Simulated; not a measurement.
CH₆BClO: several calculations on one system

Part 1: Relaxation

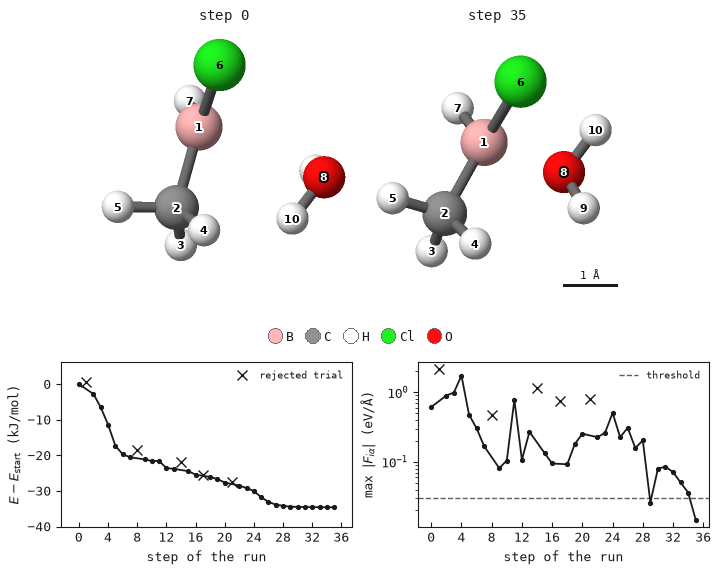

First and last geometry of a relaxation of CH₆BClO, with the history of the run. A ball-and-stick model, seen at a tilt.

The run was meant to prepare an end point of a later path (reaction) calculation, from a guessed geometry; whether the relaxed structure still is that end point isn't judged here.

Method: RKS revPBE/def2-SVP. Set-up: no spin polarisation; force threshold 0.03 eV/Å; at most 50 steps.

Question: Did the run converge, and what did it change?

Answer: It converged. The largest move after the best rigid fit is that of H10, 1.77 Å. Largest moves by element: H 1.77 Å, O 0.68 Å, Cl 0.64 Å, B 0.44 Å, C 0.16 Å. Some distances before and after: B1–O8 2.605 → 1.743 Å, B1–Cl6 1.779 → 1.878 Å, O8–H10 0.991 → 0.984 Å, C2–H5 1.117 → 1.111 Å. Bond angles that change, for instance: C2–B1–Cl6 120.6° → 115.5°, Cl6–B1–H7 116.0° → 111.8°, C2–B1–H7 122.0° → 119.3°. The energy falls by 34.6 kJ/mol in 30 accepted moves (35 points after the start). The largest force component goes from 0.61 to 0.015 eV/Å. The line search rejected the trial steps at points 1, 8, 14, 17, 21 of the run, counted from 0. The forces were under the threshold at step 29 (counted from 0), but the run went on from there.

```csv
step,"E − E(0), kJ/mol","largest force component, eV/Å",note
0,0.00,0.6139,
1,0.65,2.1383,rejected
2,-2.77,0.8954,
3,-6.55,0.9914,
4,-11.35,1.7310,
5,-17.29,0.4762,
6,-19.71,0.3035,
7,-20.51,0.1679,
8,-18.60,0.4646,rejected
9,-21.15,0.0811,
10,-21.60,0.1043,
11,-21.60,0.7776,
13,-23.80,0.2706,
14,-21.97,1.1371,rejected
15,-24.44,0.1332,
17,-25.40,0.7361,rejected
18,-26.08,0.0921,
19,-26.67,0.1799,
21,-27.42,0.8017,rejected
22,-28.48,0.2259,
23,-29.21,0.2614,
24,-30.04,0.5040,
26,-33.09,0.3080,
27,-33.87,0.1584,
28,-34.18,0.2028,
30,-34.49,0.0799,
31,-34.53,0.0851,
32,-34.56,0.0712,
34,-34.59,0.0361,
35,-34.59,0.0147,
```

Part 2: Relaxation

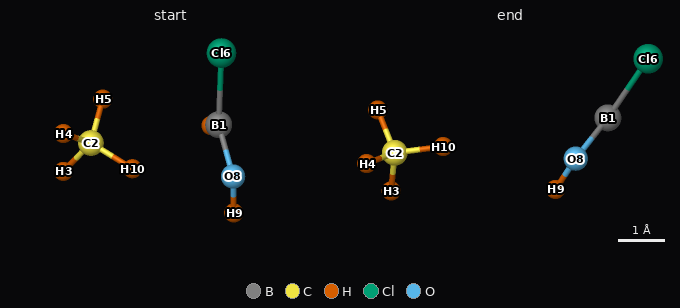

The structure of CH$_{6}$BClO before (left) and after (right) a relaxation, at one scale.

A ball-and-stick model, seen face on.

The run was meant to prepare an end point of a later path (reaction) calculation, from a guessed geometry; whether the relaxed structure still is that end point isn't judged here.

Computed with an electronic-structure code, RKS revPBE/def2-SVP.

Input
```yaml
crystal:
  periodic: [false, false, false]
  atoms:
    - { symbol: B, position_ang: [0.035819, -0.490228, -0.463612] }
    - { symbol: C, position_ang: [-0.036239, -0.150631, 2.33427] }
    - { symbol: H, position_ang: [-0.955977, -0.087609, 2.949546] }
    - { symbol: H, position_ang: [0.832198, -0.337727, 2.998796] }
    - { symbol: H, position_ang: [0.115723, 0.804319, 1.800516] }
    - { symbol: Cl, position_ang: [1.630444, 0.244734, -0.746331] }
    - { symbol: H, position_ang: [-0.952944, 0.209932, -0.472427] }
    - { symbol: O, position_ang: [-0.01755, -1.873882, -0.405526] }
    - { symbol: H, position_ang: [-0.937733, -2.18506, -0.323785] }
    - { symbol: H, position_ang: [-0.12434, -1.000247, 1.630254] }
basis:
  gaussian: { orbitals: def2-SVP }
hamiltonian:
  xc: revpbe
relax:
  f_tol: 0.03
  max_steps: 50
output:
  orbitals: {}
```

Command:
```bash
dft run input.yaml --threads 2 --pin off --max-ram 3072MiB --backend cpu --events-out ev --progress --plain --runs-dir out
```

Q: What changed between the two?

A: The energy falls by 0.306 eV in 31 accepted moves (37 points after the start). The largest force component goes from 0.82 to 0.024 eV/Å. The line search rejected the trial steps at points 9, 11, 22, 24, 32, 33 of the run, counted from 0. The forces were under the threshold at step 12 (counted from 0), but the run went on from there. The atom that moves furthest after the best rigid fit is Cl6 (1.90 Å). Largest moves by element: Cl 1.90 Å, H 1.44 Å, B 1.08 Å, C 0.82 Å, O 0.40 Å. Some distances before and after: B1–O8 1.386 → 1.359 Å, B1–Cl6 1.778 → 1.773 Å, B1–H7 1.212 → 1.216 Å. Bond angles that change, for instance: H5–C2–H10 111.5° → 109.3°.

Part 3: Path

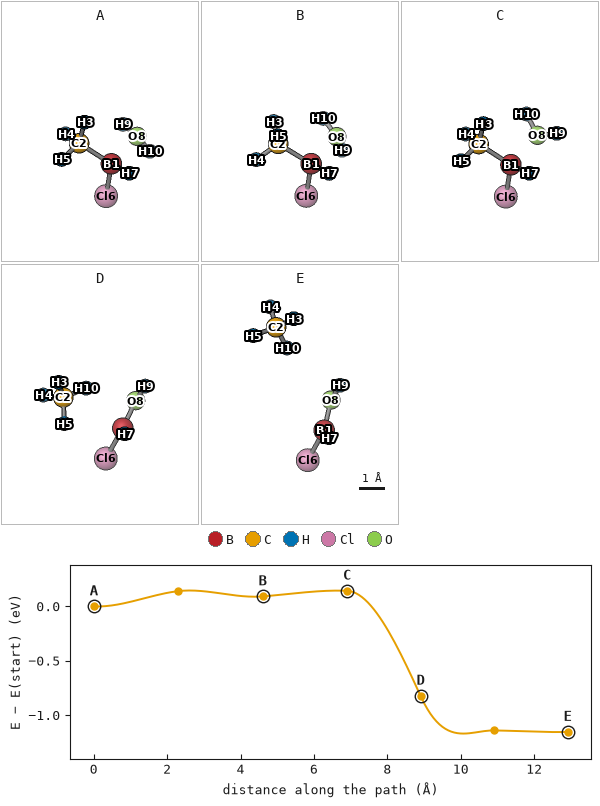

A nudged-elastic-band calculation for CH₆BClO. Images are numbered from 0 (start) to 6 (end). Frames A to E are images 0, 2, 3, 4, 6. A ball-and-stick model, seen from a free direction.

All numbers below come from RKS revPBE/def2-SVP. Set-up: 5 movable images; climbing image; force threshold 0.05 eV/Å; iteration limit 60; starting path through a guess of the saddle point.

**Read off the barrier and say what moves.**

The path has more than one stage, and so few images may leave a stage unresolved. Breaking: B1–C2 (1.60 → 1.60 at the top → 4.72 Å), O8–H10 (0.98 → 0.98 at the top → 2.91 Å). Forming: B1–O8 (1.74 → 1.80 at the top → 1.36 Å), C2–H10 (3.39 → 2.56 at the top → 1.11 Å). The energy climbs by 0.14 eV to image 3 and then falls by 1.30 eV, so the end point sits at −1.15 eV. The profile has 2 maxima (images 1, 3) with a dip at image 2 (+0.09 eV), so the process runs in steps. The band converged in 46 iterations. The largest component of the band force went from 390 to 0.044 eV/Å. The climbing image converged on the top of the path. Its vibrational analysis gives one imaginary mode (175i cm⁻¹), as a transition state must have.

Wall-clock times: revPBE/def2-SVP vibrational analysis, 41 s; revPBE/def2-SVP relaxation (2 runs, 10 atoms), 48 to 53 s each; revPBE/def2-SVP path search (10 atoms), 4.2 min. They ran on 2 threads of Arm Neoverse V2. The times give a sense of scale, and aren't a controlled comparison. The hosts were shared, and the program was a development build.
